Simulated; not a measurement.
## Geometry relaxation, with input and output: CH4AlNS (part 2 of 2)

The same run, continued: CH4AlNS; RKS PBE-D4/def2-SVP.

Geometry of the input (Å):
```
N  -0.2033  -2.2087  -0.7750
C  0.0840  1.1336  0.4356
Al 0.9743  -0.6148  0.1346
S  -1.0744  1.4694  0.0266
H  -1.6775  0.4631  -0.6614
H  0.6075  1.9236  0.9934
H  2.4796  -0.9258  0.4953
H  -1.0644  -1.6629  -0.8083
```

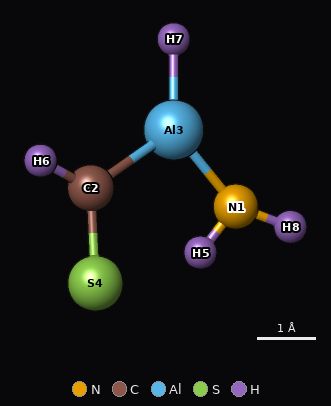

*The geometry at step 15 of the log (ball-and-stick view, seen at a tilt; atoms are numbered from 1 in the order of the input).*

### Trajectory as extended XYZ, continued
```
8
Properties=species:S:1:pos:R:3:forces:R:3 step=5 energy=-20002.69535
N    -0.1254   -1.9695   -0.6112   -0.3511   0.1859  -0.2930
C     0.2131    1.0691    0.4361    0.0025   1.0424   0.0507
Al    0.9818   -0.7888    0.0627   -0.0802   0.4982   0.3332
S    -1.3661    1.5988    0.0322    0.6831  -0.7333  -0.0313
H    -1.7471    0.3924   -0.5692    0.0424   0.2610   0.1825
H     0.7470    1.9725    0.9131   -0.4562  -0.9870  -0.3386
H     2.4706   -0.9852    0.5947   -0.0202  -0.0277  -0.0419
H    -1.0479   -1.7120   -1.0176    0.1796  -0.2395   0.1385
8
Properties=species:S:1:pos:R:3:forces:R:3 step=6 energy=-20002.74029
N    -0.0873   -1.9068   -0.6378   -0.3360   0.3382  -0.0868
C     0.2060    1.1487    0.4300    0.1208  -0.6553  -0.1077
Al    0.9601   -0.7015    0.1144   -0.6654  -0.1333  -0.2883
S    -1.3626    1.6033    0.0110    0.3174   0.5194   0.2916
H    -1.7586    0.4105   -0.5395    0.1245  -0.3895  -0.1032
H     0.7918    1.9424    0.9380   -0.2879   0.2458  -0.0599
H     2.4233   -1.0412    0.5648    0.2995   0.0956   0.1461
H    -1.0468   -1.8782   -1.0400    0.4272  -0.0209   0.2083
8
Properties=species:S:1:pos:R:3:forces:R:3 step=7 energy=-20002.78495
N    -0.1302   -1.8919   -0.6480   -0.4954   0.2367  -0.1812
C     0.2104    1.0956    0.4584    0.2877   0.0644  -0.0070
Al    0.9553   -0.7405    0.1098   -0.1196   0.0534   0.0243
S    -1.3264    1.5638   -0.0276   -0.0216   0.1958   0.1280
H    -1.6871    0.3374   -0.5583    0.0733  -0.1735  -0.0506
H     0.7502    1.9488    0.9429   -0.2186  -0.1769  -0.1084
H     2.4581   -0.9774    0.5594    0.0469  -0.0228   0.0308
H    -1.1043   -1.7584   -0.9959    0.4473  -0.1771   0.1641
8
Properties=species:S:1:pos:R:3:forces:R:3 step=8 energy=-20002.80662
N    -0.1628   -1.8347   -0.6751   -0.1435   0.2941   0.0848
C     0.2458    1.1221    0.4180   -0.2332   0.1700   0.2087
Al    0.9517   -0.7305    0.1113   -0.0454  -0.0544  -0.1432
S    -1.3460    1.5162    0.0137    0.2899  -0.0034  -0.0141
H    -1.6011    0.2630   -0.5431    0.0100  -0.1095   0.0064
H     0.7330    1.9883    0.9260   -0.0342  -0.1240  -0.1234
H     2.4431   -1.0046    0.5931   -0.0150  -0.0287  -0.0170
H    -1.1379   -1.7426   -1.0032    0.1715  -0.1441  -0.0021
8
Properties=species:S:1:pos:R:3:forces:R:3 step=9 energy=-20002.83709
N    -0.1900   -1.7562   -0.7082   -0.2023   0.4028   0.2202
C     0.2536    1.1383    0.4431   -0.4511   0.1558   0.0275
Al    0.9395   -0.7068    0.1270    0.0033  -0.3175  -0.2194
S    -1.3342    1.4846   -0.0148    0.2882  -0.0060   0.0569
H    -1.5138    0.1782   -0.5132    0.0526  -0.1163  -0.0245
H     0.7209    2.0225    0.9195    0.0881   0.0485   0.0079
H     2.4292   -1.0290    0.5888   -0.0362  -0.0111  -0.0256
H    -1.1793   -1.7544   -1.0016    0.2574  -0.1561  -0.0430
8
Properties=species:S:1:pos:R:3:forces:R:3 step=10 energy=-20002.91950
N    -0.2528   -1.6407   -0.7162   -0.6446   0.7106   0.3100
C     0.2622    1.1737    0.4724   -0.7432   0.0751  -0.2525
Al    0.9246   -0.6676    0.1416    0.0258  -0.7339  -0.3405
S    -1.3239    1.4345   -0.0397    0.3461   0.1699   0.2098
H    -1.3672    0.0537   -0.4799    0.2074  -0.3168  -0.1026
H     0.7079    2.0761    0.9148    0.1657   0.2339   0.1534
H     2.4068   -1.0675    0.5768   -0.0745   0.0310  -0.0311
H    -1.2317   -1.7847   -1.0292    0.7174  -0.1696   0.0533
8
Properties=species:S:1:pos:R:3:forces:R:3 step=11 energy=-20003.16080
N    -0.3357   -1.5133   -0.7165   -0.7072   1.3359   0.6112
C     0.2686    1.2025    0.4794   -1.0003   0.0724  -0.3447
Al    0.9135   -0.6446    0.1501    0.0719  -1.0633  -0.4467
S    -1.3145    1.3830   -0.0602    0.3740   0.8710   0.4658
H    -1.2130   -0.0646   -0.4709    0.5111  -1.1570  -0.3828
H     0.6887    2.1142    0.9267    0.1671   0.2224   0.1435
H     2.3904   -1.0946    0.5634   -0.1059   0.0439  -0.0395
H    -1.2722   -1.8052   -1.0312    0.6893  -0.3252  -0.0067
8
Properties=species:S:1:pos:R:3:forces:R:3 step=12 energy=-20003.87551
N    -0.4327   -1.3397   -0.7221   -1.3085   1.7416   0.7418
C     0.2616    1.2203    0.4846   -1.1318  -0.0138  -0.4141
Al    0.9031   -0.6342    0.1675    0.3073  -1.0567  -0.3614
S    -1.3051    1.3590   -0.0782    0.1772   1.9907   0.7841
H    -1.0669   -0.1992   -0.4867    0.8552  -2.6604  -0.9532
H     0.6777    2.1302    0.9350    0.2292   0.2661   0.1572
H     2.3779   -1.1185    0.5496   -0.1180  -0.0020  -0.0317
H    -1.2898   -1.8404   -1.0089    0.9892  -0.2656   0.0774
8
Properties=species:S:1:pos:R:3:forces:R:3 step=13 energy=-20004.36844
N    -0.5384   -1.1826   -0.7079    2.4293  -5.7078  -0.8045
C     0.2331    1.2270    0.4723   -0.3544  -0.0353  -0.0293
Al    0.9016   -0.6473    0.1704    0.2467  -0.0639  -0.1473
S    -1.3163    1.4422   -0.0497   -0.2756   1.8121   0.5303
H    -0.9802   -0.3672   -0.5343   -3.2044   3.7878   0.2243
H     0.6950    2.1149    0.9404    0.2669   0.0793   0.0804
H     2.3765   -1.1222    0.5446   -0.1157  -0.1934  -0.0506
H    -1.2455   -1.8875   -0.9951    1.0072   0.3212   0.1966
8
Properties=species:S:1:pos:R:3:forces:R:3 step=14 energy=-20004.97734
N    -0.5361   -1.2530   -0.6531    0.8270  -2.8345  -0.0687
C     0.2120    1.2539    0.4825   -0.2647   0.2772   0.0360
Al    0.8851   -0.6068    0.1613    0.1390  -0.0075  -0.0031
S    -1.3153    1.6400   -0.0201    0.1761   0.4438   0.1535
H    -1.0213   -0.3998   -0.7212   -1.8757   1.9598  -0.3631
H     0.7323    2.0715    1.0222    0.2044   0.0224   0.0509
H     2.3537   -1.1173    0.4971   -0.0649  -0.1367   0.0187
H    -1.1846   -2.0113   -0.9280    0.8589   0.2755   0.1759
8
Properties=species:S:1:pos:R:3:forces:R:3 step=15 energy=-20005.13145
N    -0.5483   -1.2734   -0.6316    0.1782  -1.5142  -0.1280
C     0.2045    1.2809    0.5087   -0.1955   0.4200  -0.0109
Al    0.8642   -0.5755    0.1586    0.0611   0.0320   0.0758
S    -1.3153    1.7385    0.0321    0.3882   0.0765   0.0933
H    -1.0510   -0.4468   -0.9133   -1.0651   0.8925  -0.1782
H     0.7761    2.0621    1.0614    0.0548  -0.0360   0.0040
H     2.3315   -1.1173    0.4785   -0.1245  -0.0893   0.0415
H    -1.1359   -2.0912   -0.8537    0.7028   0.2185   0.1024
8
Properties=species:S:1:pos:R:3:forces:R:3 step=16 energy=-20005.31611
N    -0.5307   -1.2767   -0.6916   -0.7060   0.1378  -0.1787
C     0.2303    1.3361    0.5267   -0.1039   0.0102  -0.1025
Al    0.8357   -0.5330    0.1490    0.1796  -0.1380   0.0567
S    -1.2804    1.7780    0.0332    0.1441   0.1886   0.0961
H    -1.2247   -0.5045   -0.8369    0.1592  -0.3812   0.0961
H     0.8250    2.1049    1.0659    0.0355   0.0690   0.0334
H     2.2700   -1.1650    0.5035   -0.1907   0.0350  -0.0218
H    -0.9993   -2.1625   -0.9090    0.4821   0.0786   0.0205
8
Properties=species:S:1:pos:R:3:forces:R:3 step=17 energy=-20005.40897
N    -0.5453   -1.2852   -0.7098   -0.2793   0.0436  -0.0155
C     0.2447    1.3946    0.5415    0.0861  -0.0220   0.0065
Al    0.7914   -0.4902    0.1499   -0.3603   0.0521  -0.1178
S    -1.2628    1.9000    0.1192    0.0147   0.0305  -0.0144
H    -1.3175   -0.6209   -0.8993    0.0265  -0.3026   0.0368
H     0.8924    2.1381    1.0600    0.0241   0.0207   0.0050
H     2.1436   -1.2071    0.4967    0.2980  -0.1061   0.1209
H    -0.8206   -2.2520   -0.9175    0.1902   0.2837  -0.0216
8
Properties=species:S:1:pos:R:3:forces:R:3 step=18 energy=-20005.44823
N    -0.5763   -1.3073   -0.7152   -0.3005  -0.2034  -0.1148
C     0.2613    1.4386    0.5663    0.0895   0.0473  -0.0026
Al    0.7320   -0.4577    0.1444   -0.1992   0.0342  -0.0428
S    -1.2272    2.0255    0.1770    0.0743  -0.0556   0.0023
H    -1.4241   -0.7755   -0.9680    0.1690  -0.1374   0.1020
H     0.9677    2.1451    1.0715   -0.0820  -0.0699  -0.0452
H     2.0935   -1.1867    0.5102    0.0903  -0.0350   0.0440
H    -0.7009   -2.3047   -0.9455    0.1587   0.4198   0.0571
8
Properties=species:S:1:pos:R:3:forces:R:3 step=19 energy=-20005.44435 accepted=F
N    -0.6024   -1.3028   -0.6973   -0.1288  -0.1325  -0.0360
C     0.2921    1.4503    0.5284   -0.1798  -0.2204   0.1502
Al    0.7015   -0.4644    0.1613    0.1443   0.1710  -0.0203
S    -1.2008    2.0332    0.1634   -0.0775   0.0237  -0.0771
H    -1.5151   -0.8491   -0.8208    0.0834  -0.0210  -0.1106
H     0.9814    2.1472    1.0441    0.2123   0.1508   0.0302
H     2.0624   -1.1934    0.5611    0.0075  -0.0278  -0.0276
H    -0.5932   -2.2437   -1.0994   -0.0613   0.0563   0.0912
8
Properties=species:S:1:pos:R:3:forces:R:3 step=20 energy=-20005.46123
N    -0.6022   -1.3065   -0.6931    0.0320   0.0464   0.0274
C     0.2744    1.4391    0.5640   -0.0237   0.1772   0.0533
Al    0.7073   -0.4438    0.1503   -0.0036  -0.2260  -0.0668
S    -1.2018    2.0398    0.1546    0.0002  -0.0043  -0.0081
H    -1.4763   -0.8237   -0.9250   -0.0104  -0.0057   0.0020
H     0.9797    2.1354    1.0758   -0.0025   0.0143  -0.0007
H     2.0741   -1.1835    0.5157   -0.0059   0.0057  -0.0027
H    -0.6291   -2.2795   -1.0016    0.0138  -0.0076  -0.0044
8
Properties=species:S:1:pos:R:3:forces:R:3 step=21 energy=-20005.46170
N    -0.6038   -1.3021   -0.6910    0.0275   0.0256   0.0189
C     0.2781    1.4404    0.5666   -0.0163   0.1027   0.0311
Al    0.7099   -0.4455    0.1512    0.0031  -0.1751  -0.0494
S    -1.2022    2.0216    0.1446   -0.0024   0.0368   0.0052
H    -1.4779   -0.8178   -0.9200   -0.0006  -0.0044   0.0052
H     0.9773    2.1424    1.0791   -0.0193   0.0187  -0.0051
H     2.0762   -1.1874    0.5128   -0.0044  -0.0008  -0.0038
H    -0.6316   -2.2743   -1.0024    0.0126  -0.0036  -0.0021
8
Properties=species:S:1:pos:R:3:forces:R:3 step=22 energy=-20005.46270
N    -0.6027   -1.3077   -0.6921   -0.0070   0.0315   0.0115
C     0.2741    1.4447    0.5744    0.0121   0.0227  -0.0377
Al    0.7058   -0.4517    0.1551   -0.0001  -0.0256   0.0045
S    -1.2000    2.0391    0.1489   -0.0086  -0.0016   0.0086
H    -1.4821   -0.8293   -0.9127   -0.0010  -0.0004  -0.0049
H     0.9807    2.1512    1.0702   -0.0063  -0.0124   0.0192
H     2.0728   -1.1932    0.5130    0.0007   0.0015  -0.0029
H    -0.6225   -2.2758   -1.0159    0.0102  -0.0157   0.0017
8
Properties=species:S:1:pos:R:3:forces:R:3 step=23 energy=-20005.46113 accepted=F
N    -0.6066   -1.2982   -0.6892    0.0103  -0.0929  -0.0140
C     0.2736    1.4423    0.5634    0.0111  -0.0027   0.0755
Al    0.7050   -0.4602    0.1678   -0.0139   0.0933  -0.0687
S    -1.2043    2.0372    0.1531    0.0053  -0.0032  -0.0162
H    -1.4837   -0.8238   -0.9274    0.0197   0.0033   0.0217
H     0.9784    2.1431    1.0695    0.0039   0.0161  -0.0126
H     2.0806   -1.1926    0.5067   -0.0102  -0.0226   0.0214
H    -0.6171   -2.2705   -1.0031   -0.0263   0.0088  -0.0071
8
Properties=species:S:1:pos:R:3:forces:R:3 step=24 energy=-20005.46297
N    -0.6040   -1.3076   -0.6910   -0.0016   0.0096   0.0043
C     0.2750    1.4464    0.5715    0.0069   0.0075  -0.0138
Al    0.7058   -0.4508    0.1527    0.0016  -0.0086   0.0020
S    -1.1987    2.0422    0.1470   -0.0034   0.0001   0.0028
H    -1.4836   -0.8315   -0.9151   -0.0041   0.0013  -0.0032
H     0.9792    2.1483    1.0774   -0.0047  -0.0047   0.0074
H     2.0730   -1.1923    0.5094    0.0008   0.0000  -0.0015
H    -0.6209   -2.2773   -1.0112    0.0045  -0.0051   0.0019
```

Timing: the run behind this (8 atoms in its input) took 44 s of wall time on 2 threads of Arm Neoverse V2. The command was `dft run in.yaml --threads 2 --pin off --events-out ev --progress --plain --max-ram 4352MiB`. The host was shared with other jobs. The program was a development build.
